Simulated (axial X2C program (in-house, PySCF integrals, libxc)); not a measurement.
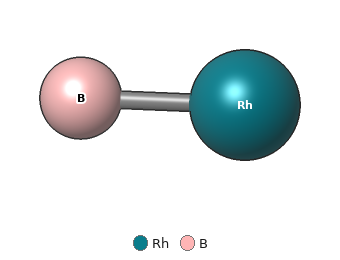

The molecule at the reference distance of 1.736 Å.

**Relativistic diatomic calculation, with input and output: RhB⁺**

- system: RhB⁺, single determinant with M_S = 1/2 and |Λ| = 2.
- method: PBEsol, spin-free X2C-1e, Rh dyall-cv3z, B dyall-v3z (cores contracted) (axial X2C program (in-house, PySCF integrals, libxc))

## Input
```
{"zs": [45, 5], "q": 1, "bas": ["dyall-cv3z", "dyall-v3z"], "levels": ["PBE0", "HF", "PBEsol"], "cc": true, "r0": 2.1, "thr": -2.0, "nmax": 90, "npts": 10, "nst": 2, "ntry": 6}
```

The line is the task of a batch: nuclear charges, charge, bases, the levels to run, a first guess of the distance and further settings. This report covers PBEsol without spin-orbit coupling. The log is that of the reference distance 1.736 Å.

Hardware: 1 thread of Intel Xeon (Sapphire Rapids), 64 GiB of memory available, shared host.

Launched within a batch (the task file carries these settings):
```bash
python <driver script> task.json out
```

## The program's output
```
spin-free X2C-1e  PBEsol
basis functions 192  fitting functions 936  grid points 5073
iter        total energy     max residual
   1      -4805.217024535     3.70e-01
   2      -4805.217979580     2.89e-02
   3      -4805.221666890     1.29e-01
   4      -4805.222725980     3.08e-02
   5      -4805.222975679     1.81e-02
   6      -4805.223018795     1.01e-02
   7      -4805.223025174     1.47e-04
   8      -4805.223025475     4.20e-04
   9      -4805.223025694     2.99e-05
  10      -4805.223025710     1.02e-05
  11      -4805.223025710     2.11e-06
converged
one-electron -6750.06151461  Coulomb 2016.95343445  exact exchange 0.00000000  xc functional -140.70070157  nuclear repulsion 68.58575602
```

## The points of the curve

| R (Å) | E (hartree) | dipole (D; origin at the first atom, positive when the second is positive) | highest filled (eV) | lowest empty (eV) |
| --- | --- | --- | --- | --- |
| 1.632 | −4805.216364 | 0.48 | −13.26 | −13.26 |
| 1.684 | −4805.221448 | 0.66 | −13.12 | −13.12 |
| 1.736 | −4805.223026 | 0.85 | −12.98 | −12.98 |
| 1.797 | −4805.221481 | 1.07 | −12.83 | −12.83 |
| 1.857 | −4805.217249 | 1.29 | −12.68 | −12.68 |

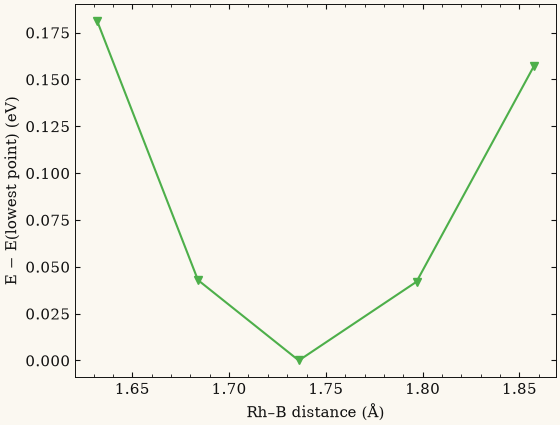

Energy at 5 bond lengths, for one set of occupations held fixed; the line joins the points. A polynomial of degree 3 through 5 points gives rₑ = 1.738 Å, ωₑ = 855.0 cm⁻¹ and Bₑ = 0.5612 cm⁻¹. The minimum lies 5.86 eV below Rh⁺ + B, each computed as one determinant at the same level.

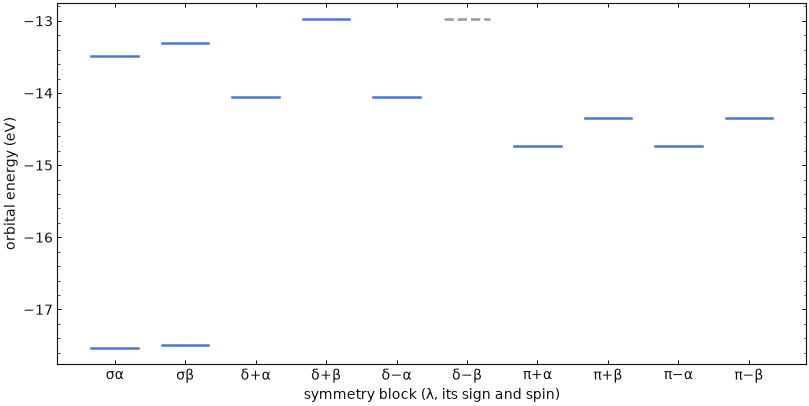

Orbital energies near the frontier at 1.74 Å, filled (solid) and empty (dashed); a label such as π−α means λ = −1 and α spin. The highest filled orbital (δ+β; 99 % Rh d) lies at −12.98 eV, the lowest empty one (δ−β; 99 % Rh d) at −12.98 eV.

## Summary

```
                    quantity                value
                     outcome            converged
              bond length rₑ              1.738 Å
                          ωₑ           855.0 cm⁻¹
       energy at the minimum  −4805.22303 hartree
   depth below the fragments              5.86 eV
largest ⟨S²⟩ along the curve                 0.80
                   wall time                7.2 s
                 peak memory             0.67 GiB
```

## Notes

To bear in mind: 5 of the 10 points asked for were kept; the highest filled and lowest empty levels coincide, as for a half-filled degenerate pair.
